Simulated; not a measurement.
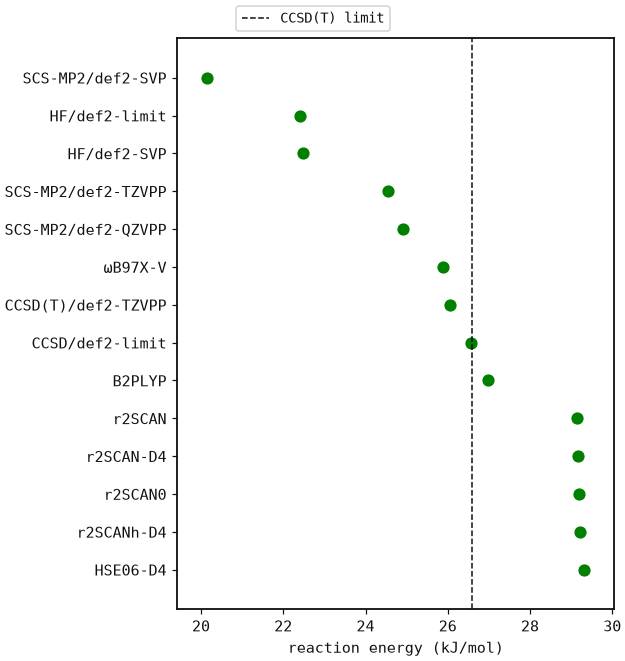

Electronic reaction energy of C₃H₁₀BN (CBN(C)C) + CH₇BOSi (B[SiH2]OC) → C₂H₉BOSi (B[SiH2]OCC) + C₂H₈BN (BN(C)C) (SMILES in brackets) at several levels (functionals in def2-TZVPP unless a basis is named), isolated molecules at PBE0-D4 triple-zeta geometries, minima by their frequencies, no zero-point or thermal terms. The line is frozen-core CCSD(T) at the basis limit (MP2 extrapolated from triple and quadruple zeta, plus CCSD(T) less MP2 in a smaller set). B2PLYP holds a correlation term that converges slowly with the basis, so part of the distance to the limit is basis error. No dispersion term is added to B2PLYP, r2SCAN and r2SCAN0. The distance of SCS-MP2/def2-SVP, HF/def2-SVP, SCS-MP2/def2-TZVPP, SCS-MP2/def2-QZVPP and CCSD(T)/def2-TZVPP to the limit includes basis error.

Q: What range do the values span, the line included?

A: From 20.2 kJ/mol (SCS-MP2/def2-SVP) to 29.3 kJ/mol (HSE06-D4).

Q: Give the values.

A:
```csv
level,kJ/mol,less CCSD(T) limit
SCS-MP2/def2-SVP,20.2,−6.4
HF/def2-limit,22.4,−4.2
HF/def2-SVP,22.5,−4.1
SCS-MP2/def2-TZVPP,24.5,−2.1
SCS-MP2/def2-QZVPP,24.9,−1.7
ωB97X-V,25.9,−0.7
CCSD(T)/def2-TZVPP,26.0,−0.6
CCSD/def2-limit,26.6,0.0
B2PLYP,27.0,0.4
r2SCAN,29.1,2.5
r2SCAN-D4,29.2,2.6
r2SCAN0,29.2,2.6
r2SCANh-D4,29.2,2.6
HSE06-D4,29.3,2.7
CCSD(T) limit,26.6,0.0
```

Known limits of this run: one conformer of each flexible molecule.
